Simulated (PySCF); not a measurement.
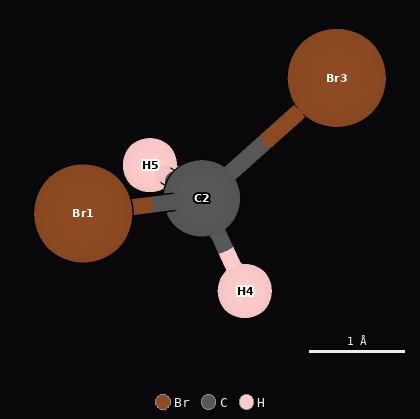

*The input geometry (ball-and-stick view, seen at a tilt; atoms are numbered from 1 in the order of the input).*

Bond lengths as drawn: Br–C 1.94 Å and C–H 1.09 Å.

**Run report: CH₂Br₂, excited-state calculation**

The run: excited-state calculation of CH₂Br₂ (dibromomethane). Method and program: TDDFT KT3/def2-SVPD, vertical, gas phase, core orbitals frozen in the response (PySCF 2.14.0).

The geometry comes from this level: GFN2-xTB. It belongs to a series of runs on one base structure; here: KT3/def2-SVPD; 6 states.

### Input file
```
{"job": {"kind": "uv", "xc": "KT3", "basis": "def2-SVPD", "nstates": 6, "ntriplets": 5, "tda": false}, "charge": 0, "multiplicity": 1}
Br    -1.596259     0.914542    -0.029435
C     -0.000802    -0.187302     0.003326
Br     1.624779     0.868736    -0.039431
H     -0.006400    -0.765832     0.924397
H     -0.012695    -0.827292    -0.876042
```

The first line tells a small driver script what to run in PySCF; the rest is the geometry in Å.

Launch command:
```bash
OMP_NUM_THREADS=1 python <driver script> task.json out
```

### Log
```
coarse grid: 24792 points
cycle   1  E = -5205.9016143183  dE = -2.000e+00  |g| = 2.861e-01  |ddm| = 2.745e+00
cycle   2  E = -5205.8955382583  dE =  6.076e-03  |g| = 3.344e-01  |ddm| = 6.796e-01
cycle   3  E = -5205.9107228051  dE = -1.518e-02  |g| = 9.612e-02  |ddm| = 4.008e-01
cycle   4  E = -5205.9133991570  dE = -2.676e-03  |g| = 1.341e-02  |ddm| = 1.165e-01
cycle   5  E = -5205.9134430763  dE = -4.392e-05  |g| = 2.942e-03  |ddm| = 2.243e-02
cycle   6  E = -5205.9134456999  dE = -2.624e-06  |g| = 6.248e-04  |ddm| = 5.572e-03
final grid: 48104 points
cycle   7  E = -5205.9134462581  dE =  3.586e-08  |g| = 7.291e-04  |ddm| = 2.514e-03
cycle   8  E = -5205.9134461720  dE =  8.617e-08  |g| = 8.999e-04  |ddm| = 2.344e-03
cycle   9  E = -5205.9134464382  dE = -2.662e-07  |g| = 4.871e-05  |ddm| = 1.302e-03
cycle  10  E = -5205.9134464387  dE = -4.475e-10  |g| = 2.524e-05  |ddm| = 7.737e-05
```

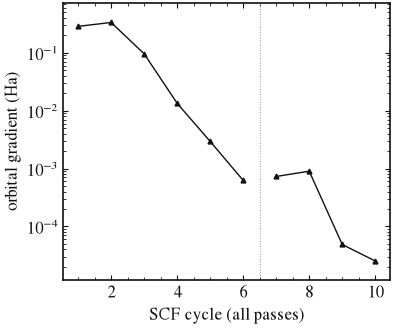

*Convergence of the self-consistent field: orbital gradient against the SCF cycle. The dotted line marks the change from a coarse to the final integration grid.*

The first 6 cycles use a coarse grid, the final grid takes over at cycle 7, and the field converges after 10 cycles in all.

```
converged SCF energy = -5205.9134464387

Static polarisability (au): isotropic 59.131, principal 47.156 51.596 78.641

Singlet excitations
state   eV       nm        f      main configurations
  1   4.9780    249.1   0.00006   H-1->L 0.99
  2   5.0785    244.1   0.04255   H->L 0.98
  3   5.2464    236.3   0.00000   H-2->L 0.97
  4   5.5164    224.8   0.00011   H-3->L 0.94
  5   6.0559    204.7   0.00469   H->L+1 0.94
  6   6.1353    202.1   0.00000   H-1->L+1 0.97

Triplet excitations (Tamm-Dancoff, eV): 4.4412 4.5886 4.8677 5.0534 5.6873
```

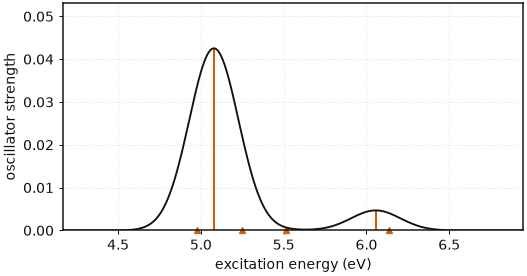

*Computed excitations as sticks (degenerate states added up, dark ones marked on the axis), with a Gaussian envelope of 0.35 eV full width at half maximum, scaled to the tallest.*

Of the 6 states the lowest lies at 4.98 eV (f = 0.000); the strongest line is at 5.08 eV, or 244 nm (f = 0.043).

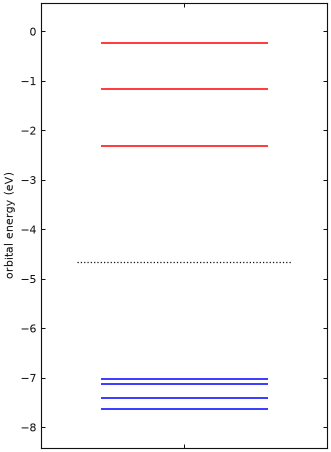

*Orbital energies near the frontier; the dotted line parts filled from empty levels, and levels within 0.02 eV of each other stand side by side.*

Highest filled −7.03 eV, lowest empty −2.31 eV, 4.72 eV apart.

### Key numbers

```tsv
quantity	value
outcome	converged
total energy	−5205.913446 hartree
HOMO	−7.03 eV
LUMO	−2.31 eV
dipole moment	1.39 D
mean polarisability	59.13 a.u.
lowest singlet excitation	4.98 eV
hardware	1 CPU thread, shared host
wall time	9.4 s
peak memory	0.37 GiB
```

### Remarks

Settings chosen away from the usual ones: KT3/def2-SVPD; 6 states. Spin–orbit coupling is left out, which matters for the heavy atoms.

Hardware used: one thread of Arm Neoverse V1. The machine was shared with other jobs.
